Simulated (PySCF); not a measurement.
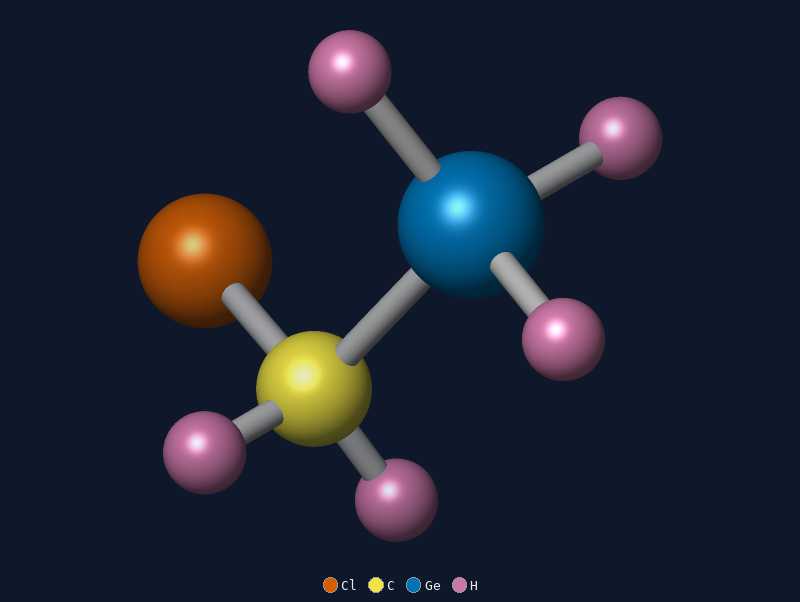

Ball-and-stick drawing of a structure. Every bond is drawn as one stick, whatever its order.

The computed structure is the end point of a PBE0-D3(BJ)/def2-SVP optimisation. No frequency run is at hand to confirm it as a minimum.

### What is the molecular formula?

CH5ClGe, 8 atoms: 1 carbon, 5 hydrogen, 1 chlorine and 1 germanium.

### Name some functional groups or characteristic bonds that it holds.

Among them: C–Cl bond.

### What is its SMILES?

Cl[CH2][GeH3]

### Give the symmetry (Schoenflies symbol).

Cs.

### Count the bonded pairs by element.

3 Ge–H, 2 C–H, 1 C–Cl, 1 C–Ge.

Cost: the PBE0-D3(BJ)/def2-SVP geometry optimisation behind this (8 atoms in its input) needed 9.5 s (wall time) on one thread (processor not recorded).
